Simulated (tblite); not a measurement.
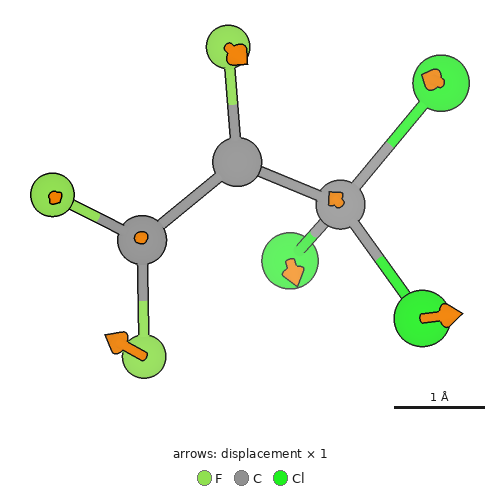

A relaxation of C$_{3}$Cl$_{3}$F$_{3}$ (charge −1, multiplicity 2). The starting structure is drawn; orange arrows show the displacements, at their true length. The two geometries are superimposed by the best rigid fit.

The picture is a ball-and-stick view, seen at a tilt.

Level of theory: GFN2-xTB geometry optimisation, gas phase in tblite 0.8.0. 

What happened in the run?

Answer. The energy falls by 139.8 kJ/mol in 57 geometry steps. An F atom moves most after the best rigid fit: 0.63 Å. By element the largest moves are F 0.63 Å, Cl 0.57 Å, C 0.24 Å. Among the contacts that change: C–Cl 1.791 → 2.427 Å, C–Cl 2.711 → 3.081 Å, Cl–Cl 2.895 → 3.238 Å, Cl–Cl 2.929 → 3.214 Å. Bonds break, among them: C–Cl (1.79 → 2.43 Å). Among the angles between lasting bonds that change: F–C–F 121.4° → 109.8°, C–C–F 119.5° → 126.6°, C–C–Cl 110.0° → 116.8°. Among other motions, groups turn about C–C by about 25°. The run took 0.4 s on 1 thread of Arm Neoverse V2, with other jobs on the host.
